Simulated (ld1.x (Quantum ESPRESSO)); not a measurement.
**A TM potential for O, from input to tests**

Task: generate the file, and judge it by its errors in other configurations, its logarithmic derivatives, its ghosts and its cutoff.

Program: ld1.x (Quantum ESPRESSO) 7.5. Reference atom: PBEsol, scalar-relativistic, spherical and spin-unpolarised. All values are calculated.

## (1) The atom and the settings

The settings as typed:

```
element                 : oxygen (O, Z = 8)
type                    : norm-conserving Troullier–Martins (Kleinman–Bylander form)
frozen core             : [He]
valence charge          : 6
reference configuration : 2s2 2p4
partial waves           : 2s (bound): rc 0.70 bohr; 2p (bound): rc 1.45 bohr; 3d channel at 0.05 Ry: rc 1.45 bohr
local potential         : the d channel
core correction         : a·sin(br)/r model core inside 0.35 bohr
```

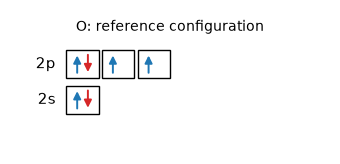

The outer shells as boxes. The arrows follow Hund's rule for the drawing; the calculation itself is spin-unpolarised.

The nodes and maxima of the atom's own shells, from an earlier all-electron run, set the scale for the radii.

All-electron outer shells of the reference configuration (PBEsol, scalar-relativistic, ld1.x):

```json
{"shell": "1s", "level (eV)": "-512.77", "outermost node (bohr)": "–", "outermost maximum (bohr)": "0.13"}
{"shell": "2s", "level (eV)": "-23.81", "outermost node (bohr)": "0.28", "outermost maximum (bohr)": "0.87"}
{"shell": "2p", "level (eV)": "-8.97", "outermost node (bohr)": "–", "outermost maximum (bohr)": "0.82"}
```

## (2) The generation run

The input, O.in:

```
 &input
   title='O', zed=8., rel=1, dft='PBESOL', iswitch=3,
   config='[He] 2s2 2p4 3d-2',
   nld=3, rlderiv=1.60, eminld=-4.0, emaxld=5.0, deld=0.02
 /
 &inputp
   pseudotype=2, tm=.true., lloc=2,
   nlcc=.true., rcore=0.35,
   file_pseudopw='O.UPF', file_wfcaegen='ae.wfc', file_wfcncgen='nc.wfc', file_beta='beta', file_chi='chi'
 /
3
2S  1  0   2.00   0.00  0.70  0.70  0.0
2P  2  1   4.00   0.00  1.45  1.45  0.0
3D  3  2  -2.00   0.05  1.45  1.45  0.0
 &test
   configts(1)='2s2 2p4'
 /
```

Launch:

```
ld1.x < O.in > O.out
```

The output, O.out (without the banner and most projector matrices):

```text
     Program LD1 v.7.5
     --------------------------- All-electron run ----------------------------

     O
     scalar relativistic calculation

     atomic number is  8.00
     dft =PBESOL   lsd =0 sic =0 latt =0  beta=0.20 tr2=1.0E-14
     Exchange-correlation= PBESOL
                           (   1   4  10   8   0   0   0)
     mesh =1095 r(mesh) =  99.04343 a.u. xmin = -7.00 dx = 0.01250
     1 Ry =  13.60569312 eV, c = 137.03599908

     n l     nl                  e(Ry)          e(Ha)          e(eV)
     1 0     1S 1( 2.00)       -37.6881       -18.8440      -512.7722
     2 0     2S 1( 2.00)        -1.7499        -0.8749       -23.8085
     2 1     2P 1( 4.00)        -0.6596        -0.3298        -8.9741

     final scf error:  7.2E-15 reached in  21 iterations

     Etot =    -149.497955 Ry,     -74.748978 Ha,   -2034.023303 eV

     Ekin =     149.220136 Ry,      74.610068 Ha,    2030.243383 eV
     Encl =    -355.466522 Ry,    -177.733261 Ha,   -4836.368412 eV
     Eh   =      72.766102 Ry,      36.383051 Ha,     990.033250 eV
     Exc  =     -16.017671 Ry,      -8.008836 Ha,    -217.931523 eV

     normalization and overlap integrals

     s(1S/1S) =  1.000000  <r> =   0.1999  <r2> =    0.0540  r(max) =   0.1298
     s(2S/2S) =  1.000000  <r> =   1.1424  <r2> =    1.5888  r(max) =   0.8677
     s(2P/2P) =  1.000000  <r> =   1.2653  <r2> =    2.1329  r(max) =   0.8151

     ------------------------ End of All-electron run ------------------------

     --------------------- Generating NC pseudopotential ---------------------

      Generating local pot.: lloc=2, matching radius rcloc =   1.4500

      Computing core charge for nlcc:

       r > 0.35 : true rho core
       r < 0.35 : rho core = a sin(br)/r    a=  11.04  b=   7.30

      Integrated core pseudo-charge :   0.77

      Wfc   2S  rcut= 0.702  Using Troullier-Martins method

      Wfc   2P  rcut= 1.449  Using Troullier-Martins method

     ------------------- End of pseudopotential generation -------------------

     [... the all-electron block is printed once more ...]


     Computing logarithmic derivative in   1.59094
     Computing logarithmic derivative in   1.59094
     Computing the partial wave expansion
     R is outside the sphere for l=    0 j= 0.00
     R is outside the sphere for l=    1 j= 0.00
       no projector for channel:   2

     ---------------------- Testing the pseudopotential ----------------------

     O
     scalar relativistic calculation

     atomic number is  8.00   valence charge is  6.00
     dft =PBESOL   lsd =0 sic =0 latt =0  beta=0.20 tr2=1.0E-14
     mesh =1095 r(mesh) =  99.04343 xmin = -7.00 dx = 0.01250

     n l     nl             e AE (Ry)        e PS (Ry)    De AE-PS (Ry)
     1 0     2S   1( 2.00)       -1.74989       -1.74992        0.00003
     2 1     2P   1( 4.00)       -0.65958       -0.65959        0.00001

     eps = 4.6E-15  iter =  4

     Etot =    -149.497955 Ry,     -74.748978 Ha,   -2034.023303 eV
     Etotps =   -33.066673 Ry,     -16.533337 Ha,    -449.895009 eV

     Ekin =      21.065706 Ry,      10.532853 Ha,     286.613525 eV
     Encl =     -71.064571 Ry,     -35.532285 Ha,    -966.882744 eV
     Ehrt =      27.062382 Ry,      13.531191 Ha,     368.202469 eV
     Ecxc =      -8.328507 Ry,      -4.164253 Ha,    -113.315107 eV
     (Ecc =      -1.720096 Ry,      -0.860048 Ha,     -23.403097 eV)
     Epseu=      -1.801684 Ry,      -0.900842 Ha,     -24.513153 eV

     ---------------------- End of pseudopotential test ----------------------
```

It took 1.4 s on 1 thread, shared host. This counts the later configuration tests of the new file too.

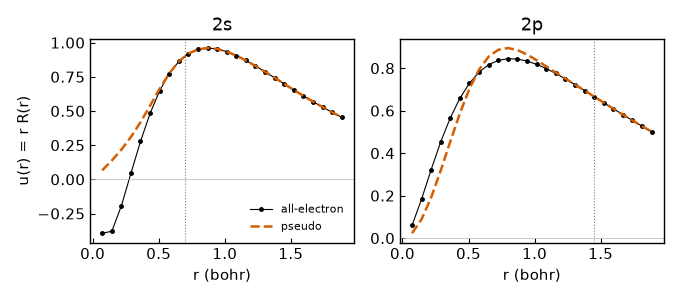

Bound waves of the atom and their pseudo partners (2s, 2p), with the matching radii dotted. The curves join 26 sampled radii.

## (3) Configuration tests

The input, O.test.in:

```
 &input
   title='O', zed=8., rel=1, dft='PBESOL', iswitch=2,
   config='[He] 2s2 2p4 3d-2'
 /
 &test
   file_pseudo='O.UPF', nconf=8,
   configts(1)='2s2 2p4',
   configts(2)='2s2 2p3',
   configts(3)='2s2 2p2',
   configts(4)='2s2 2p1',
   configts(5)='2s2 2p3.5',
   configts(6)='2s2 2p0',
   configts(7)='2s1 2p4',
   configts(8)='2s2 2p4.3'
 /
```

Launch:

```
ld1.x < O.test.in > O.test.out
```

O.test.out, the pseudopotential blocks:

```text
     ---------------------- Testing the pseudopotential ----------------------

     O
     scalar relativistic calculation

     atomic number is  8.00   valence charge is  6.00
     dft =PBESOL   lsd =0 sic =0 latt =0  beta=0.20 tr2=1.0E-14
     mesh =1095 r(mesh) =  99.04343 xmin = -7.00 dx = 0.01250

     n l     nl             e AE (Ry)        e PS (Ry)    De AE-PS (Ry)
     1 0     2S   1( 2.00)       -1.74989       -1.74992        0.00003
     2 1     2P   1( 4.00)       -0.65958       -0.65959        0.00001

     eps = 3.7E-15  iter =  4

     Etot =    -149.497955 Ry,     -74.748978 Ha,   -2034.023303 eV
     Etotps =   -33.066673 Ry,     -16.533337 Ha,    -449.895009 eV

     Ekin =      21.065706 Ry,      10.532853 Ha,     286.613526 eV
     Encl =     -71.064571 Ry,     -35.532285 Ha,    -966.882744 eV
     Ehrt =      27.062382 Ry,      13.531191 Ha,     368.202469 eV
     Ecxc =      -8.328507 Ry,      -4.164253 Ha,    -113.315107 eV
     (Ecc =      -1.720096 Ry,      -0.860048 Ha,     -23.403097 eV)
     Epseu=      -1.801684 Ry,      -0.900842 Ha,     -24.513153 eV

     ---------------------- End of pseudopotential test ----------------------

     ---------------------- Testing the pseudopotential ----------------------

     O
     scalar relativistic calculation

     atomic number is  8.00   valence charge is  6.00
     dft =PBESOL   lsd =0 sic =0 latt =0  beta=0.20 tr2=1.0E-14
     mesh =1095 r(mesh) =  99.04343 xmin = -7.00 dx = 0.01250

     n l     nl             e AE (Ry)        e PS (Ry)    De AE-PS (Ry)
     1 0     2S   1( 2.00)       -2.90197       -2.90269        0.00072
     2 1     2P   1( 3.00)       -1.79058       -1.78710       -0.00348

     eps = 2.9E-15  iter =  7

     Etot =    -148.295550 Ry,     -74.147775 Ha,   -2017.663744 eV
     Etotps =   -31.865339 Ry,     -15.932669 Ha,    -433.550018 eV
     dEtot_ae =       1.202405 Ry
     dEtot_ps =       1.201335 Ry,   Delta E=       0.001071 Ry

     Ekin =      19.155529 Ry,       9.577764 Ha,     260.624249 eV
     Encl =     -62.923068 Ry,     -31.461534 Ha,    -856.111956 eV
     Ehrt =      20.555225 Ry,      10.277613 Ha,     279.668088 eV
     Ecxc =      -7.431070 Ry,      -3.715535 Ha,    -101.104856 eV
     (Ecc =      -1.720096 Ry,      -0.860048 Ha,     -23.403097 eV)
     Epseu=      -1.221955 Ry,      -0.610977 Ha,     -16.625543 eV

     ---------------------- End of pseudopotential test ----------------------

     ---------------------- Testing the pseudopotential ----------------------

     O
     scalar relativistic calculation

     atomic number is  8.00   valence charge is  6.00
     dft =PBESOL   lsd =0 sic =0 latt =0  beta=0.20 tr2=1.0E-14
     mesh =1095 r(mesh) =  99.04343 xmin = -7.00 dx = 0.01250

     n l     nl             e AE (Ry)        e PS (Ry)    De AE-PS (Ry)
     1 0     2S   1( 2.00)       -4.27257       -4.26861       -0.00397
     2 1     2P   1( 2.00)       -3.16857       -3.14916       -0.01941  !

     eps = 4.7E-16  iter =  7

     Etot =    -145.834981 Ry,     -72.917491 Ha,   -1984.186004 eV
     Etotps =   -29.414609 Ry,     -14.707305 Ha,    -400.206147 eV
     dEtot_ae =       3.662974 Ry
     dEtot_ps =       3.652064 Ry,   Delta E=       0.010910 Ry

     Ekin =      15.837440 Ry,       7.918720 Ha,     215.479343 eV
     Encl =     -52.792413 Ry,     -26.396206 Ha,    -718.277368 eV
     Ehrt =      14.101895 Ry,       7.050948 Ha,     191.866062 eV
     Ecxc =      -6.330891 Ry,      -3.165445 Ha,     -86.136159 eV
     (Ecc =      -1.720096 Ry,      -0.860048 Ha,     -23.403097 eV)
     Epseu=      -0.230641 Ry,      -0.115320 Ha,      -3.138026 eV

     ---------------------- End of pseudopotential test ----------------------

     ---------------------- Testing the pseudopotential ----------------------

     O
     scalar relativistic calculation

     atomic number is  8.00   valence charge is  6.00
     dft =PBESOL   lsd =0 sic =0 latt =0  beta=0.20 tr2=1.0E-14
     mesh =1095 r(mesh) =  99.04343 xmin = -7.00 dx = 0.01250

     n l     nl             e AE (Ry)        e PS (Ry)    De AE-PS (Ry)
     1 0     2S   1( 2.00)       -5.82339       -5.80160       -0.02180  !
     2 1     2P   1( 1.00)       -4.75965       -4.69919       -0.06046  !

     eps = 1.4E-15  iter =  7

     Etot =    -141.887600 Ry,     -70.943800 Ha,   -1930.479141 eV
     Etotps =   -25.504338 Ry,     -12.752169 Ha,    -347.004199 eV
     dEtot_ae =       7.610356 Ry
     dEtot_ps =       7.562335 Ry,   Delta E=       0.048020 Ry

     Ekin =      11.069089 Ry,       5.534544 Ha,     150.602627 eV
     Encl =     -41.032054 Ry,     -20.516027 Ha,    -558.269530 eV
     Ehrt =       8.361382 Ry,       4.180691 Ha,     113.762392 eV
     Ecxc =      -5.106142 Ry,      -2.553071 Ha,     -69.472604 eV
     (Ecc =      -1.720096 Ry,      -0.860048 Ha,     -23.403097 eV)
     Epseu=       1.203387 Ry,       0.601694 Ha,      16.372916 eV

     ---------------------- End of pseudopotential test ----------------------

     ---------------------- Testing the pseudopotential ----------------------

     O
     scalar relativistic calculation

     atomic number is  8.00   valence charge is  6.00
     dft =PBESOL   lsd =0 sic =0 latt =0  beta=0.20 tr2=1.0E-14
     mesh =1095 r(mesh) =  99.04343 xmin = -7.00 dx = 0.01250

     n l     nl             e AE (Ry)        e PS (Ry)    De AE-PS (Ry)
     1 0     2S   1( 2.00)       -2.29511       -2.29577        0.00066
     2 1     2P   1( 3.50)       -1.19118       -1.19035       -0.00083

     eps = 9.5E-15  iter =  7

     Etot =    -149.038299 Ry,     -74.519149 Ha,   -2027.769359 eV
     Etotps =   -32.607143 Ry,     -16.303572 Ha,    -443.642782 eV
     dEtot_ae =       0.459656 Ry
     dEtot_ps =       0.459530 Ry,   Delta E=       0.000126 Ry

     Ekin =      20.282092 Ry,      10.141046 Ha,     275.951924 eV
     Encl =     -67.271094 Ry,     -33.635547 Ha,    -915.269866 eV
     Ehrt =      23.853545 Ry,      11.926773 Ha,     324.544019 eV
     Ecxc =      -7.910678 Ry,      -3.955339 Ha,    -107.630257 eV
     (Ecc =      -1.720096 Ry,      -0.860048 Ha,     -23.403097 eV)
     Epseu=      -1.561008 Ry,      -0.780504 Ha,     -21.238602 eV

     ---------------------- End of pseudopotential test ----------------------

     ---------------------- Testing the pseudopotential ----------------------

     O
     scalar relativistic calculation

     atomic number is  8.00   valence charge is  6.00
     dft =PBESOL   lsd =0 sic =0 latt =0  beta=0.20 tr2=1.0E-14
     mesh =1095 r(mesh) =  99.04343 xmin = -7.00 dx = 0.01250

     n l     nl             e AE (Ry)        e PS (Ry)    De AE-PS (Ry)
     1 0     2S   1( 2.00)       -7.52500       -7.46166       -0.06334  !
     2 1     2P   1( 0.00)       -6.53515       -6.39261       -0.14254  !

     eps = 6.4E-15  iter =  9

     Etot =    -136.254310 Ry,     -68.127155 Ha,   -1853.834330 eV
     Etotps =   -19.968196 Ry,      -9.984098 Ha,    -271.681151 eV
     dEtot_ae =      13.243645 Ry
     dEtot_ps =      13.098477 Ry,   Delta E=       0.145168 Ry

     Ekin =       4.866642 Ry,       2.433321 Ha,      66.214039 eV
     Encl =     -27.928345 Ry,     -13.964173 Ha,    -379.984492 eV
     Ehrt =       3.839802 Ry,       1.919901 Ha,      52.243170 eV
     Ecxc =      -3.836324 Ry,      -1.918162 Ha,     -52.195844 eV
     (Ecc =      -1.720096 Ry,      -0.860048 Ha,     -23.403097 eV)
     Epseu=       3.090028 Ry,       1.545014 Ha,      42.041976 eV

     ---------------------- End of pseudopotential test ----------------------

     ---------------------- Testing the pseudopotential ----------------------

     O
     scalar relativistic calculation

     atomic number is  8.00   valence charge is  6.00
     dft =PBESOL   lsd =0 sic =0 latt =0  beta=0.20 tr2=1.0E-14
     mesh =1095 r(mesh) =  99.04343 xmin = -7.00 dx = 0.01250

     n l     nl             e AE (Ry)        e PS (Ry)    De AE-PS (Ry)
     1 0     2S   1( 1.00)       -2.91279       -2.91731        0.00452
     2 1     2P   1( 4.00)       -1.79903       -1.80183        0.00280

     eps = 9.1E-15  iter = 12

     Etot =    -147.182954 Ry,     -73.591477 Ha,   -2002.526110 eV
     Etotps =   -30.749793 Ry,     -15.374897 Ha,    -418.372250 eV
     dEtot_ae =       2.315001 Ry
     dEtot_ps =       2.316880 Ry,   Delta E=      -0.001879 Ry

     Ekin =      22.522776 Ry,      11.261388 Ha,     306.437978 eV
     Encl =     -62.912796 Ry,     -31.456398 Ha,    -855.972193 eV
     Ehrt =      20.474984 Ry,      10.237492 Ha,     278.576347 eV
     Ecxc =      -7.409667 Ry,      -3.704833 Ha,    -100.813654 eV
     (Ecc =      -1.720096 Ry,      -0.860048 Ha,     -23.403097 eV)
     Epseu=      -3.425090 Ry,      -1.712545 Ha,     -46.600729 eV

     ---------------------- End of pseudopotential test ----------------------

     ---------------------- Testing the pseudopotential ----------------------

     O
     scalar relativistic calculation

     atomic number is  8.00   valence charge is  6.00
     dft =PBESOL   lsd =0 sic =0 latt =0  beta=0.20 tr2=1.0E-14
     mesh =1095 r(mesh) =  99.04343 xmin = -7.00 dx = 0.01250

     n l     nl             e AE (Ry)        e PS (Ry)    De AE-PS (Ry)
     1 0     2S   1( 2.00)       -1.45769       -1.45730       -0.00038
     2 1     2P   1( 4.30)       -0.37777       -0.37782        0.00006

     eps = 5.7E-16  iter = 10

     Etot =    -149.652787 Ry,     -74.826394 Ha,   -2036.129901 eV
     Etotps =   -33.221532 Ry,     -16.610766 Ha,    -452.001963 eV
     dEtot_ae =      -0.154832 Ry
     dEtot_ps =      -0.154858 Ry,   Delta E=       0.000026 Ry

     Ekin =      21.375805 Ry,      10.687902 Ha,     290.832640 eV
     Encl =     -73.037123 Ry,     -36.518561 Ha,    -993.720676 eV
     Ehrt =      28.883235 Ry,      14.441618 Ha,     392.976438 eV
     Ecxc =      -8.543069 Ry,      -4.271535 Ha,    -116.234376 eV
     (Ecc =      -1.720096 Ry,      -0.860048 Ha,     -23.403097 eV)
     Epseu=      -1.900380 Ry,      -0.950190 Ha,     -25.855990 eV

     ---------------------- End of pseudopotential test ----------------------
```

Energies count from the reference configuration 2s2 2p4; the error is all-electron less pseudo.

```csv
valence configuration,charge,ΔE all-electron (eV),error AE − PS (meV)
2s2 2p3,+1,16.360,+15
2s2 2p2,+2,49.837,+148
2s2 2p1,+3,103.544,+653
2s2 2p3.5,+0.5,6.254,+1.7
2s2 2p0,+4,180.189,+1975
2s1 2p4,+1,31.497,-26
2s2 2p4.3,-0.3,-2.107,+0.4
```

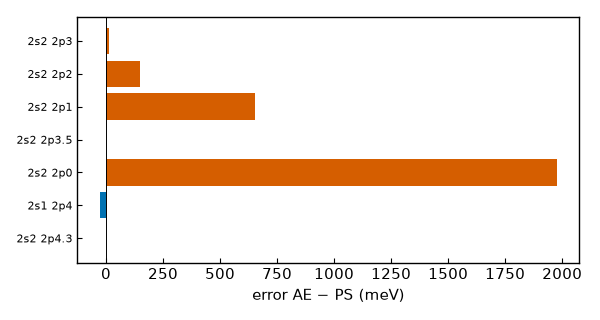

Error of the potential in each test configuration.

## (4) Does it scatter like the atom?

Taken from the files of the generation run. The phase is arctan(r·u′/u) with u = r·R, unwrapped, with energies in Ry. A pole is an energy at which the radial function vanishes at the test radius. The pseudo phase is shifted by a multiple of π to meet the all-electron one at the reference energy. Levels narrower than the energy grid can be missing from the poles. The last column is the largest difference on the grid between −1 and +1 Ry.

```tsv
channel	radius (bohr)	reference (Ry)	poles AE	poles PS	window around the reference with phases within 0.05 rad (Ry)	largest difference near zero (rad)
s	1.59	-1.75	-0.29	-0.30	below 4.7	0.002
p	1.59	-0.66	0.68	0.69	below 4.3	0.003
d	1.59	0.05	none	none	the whole range	0.000
```

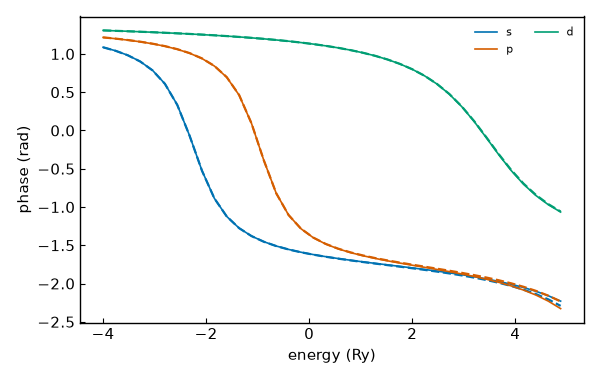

Phases by channel: all-electron solid, pseudo dashed.

## (5) Plane-wave convergence, by spherical Bessel functions

A separate test, outside the generator: the pseudo-atom's Hamiltonian at the reference potential is diagonalised in spherical Bessel functions j_l(qr) that vanish at 20 bohr, with q² up to the cutoff.

All-electron valence levels (Ry): 2s -1.7499, 2p -0.6596. The lowest levels of each channel (Ry) by cutoff; the last column sums, over occupied levels, occupation times the distance from the level at 400 Ry. A positive value at high cutoff is not a bound level.

```csv
cutoff (Ry),s #1,p #1,d #1,f #1,Σ f·Δε (mRy)
8,-1.5643,-0.0613,0.0794,0.1207,2766.0
15,-1.5780,-0.2301,0.0794,0.1207,2063.3
25,-1.6144,-0.4420,0.0794,0.1207,1143.0
35,-1.6701,-0.5810,0.0794,0.1207,475.6
50,-1.7247,-0.6485,0.0794,0.1207,96.2
70,-1.7440,-0.6594,0.0794,0.1207,14.1
90,-1.7464,-0.6596,0.0794,0.1207,8.7
100,-1.7464,-0.6597,0.0794,0.1207,8.2
120,-1.7468,-0.6598,0.0794,0.1207,7.0
180,-1.7496,-0.6599,0.0794,0.1207,1.3
200,-1.7499,-0.6599,0.0794,0.1207,0.5
260,-1.7501,-0.6599,0.0794,0.1207,0.2
400,-1.7502,-0.6599,0.0794,0.1207,0.0
```

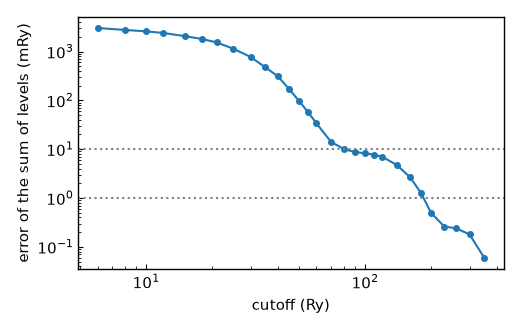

Occupation-weighted error of the valence levels against the cutoff; the dotted lines mark 10 and 1 mRy.

The sum stays within 10 mRy from 90 Ry and within 1 mRy from 200 Ry. The sum leaves out empty levels, which can need more. Ghost test: no level below the all-electron spectrum of its channel (s, p, d, f tested).

## (6) Summary of results

| quantity | value |
| --- | --- |
| cutoffs for 10 and 1 mRy, occupied levels | 90 Ry and 200 Ry |
| bound ghosts | none found |
| largest test error (AE − PS) | +1975 meV, for 2s2 2p0 |
| largest phase difference near zero energy, channels read | 0.003 rad |

By total energies transferability is poor: the largest error is 1975 meV on 180.2 eV, for 2s2 2p0. That test lies far up in energy; among those under 40 eV, nearer to bonding, the largest error is 26 meV. It counts as hard, with 90 Ry needed at the looser tolerance. The slowest occupied level is 2s: taken alone it needs 180 Ry to come within 1 mRy, against 70 Ry for 2p. The Bessel-basis test finds no level below the valence levels. Near zero energy the phases of the channels with partial waves agree within 0.003 rad. These are tests on the free atom; a crystal test is still owed.
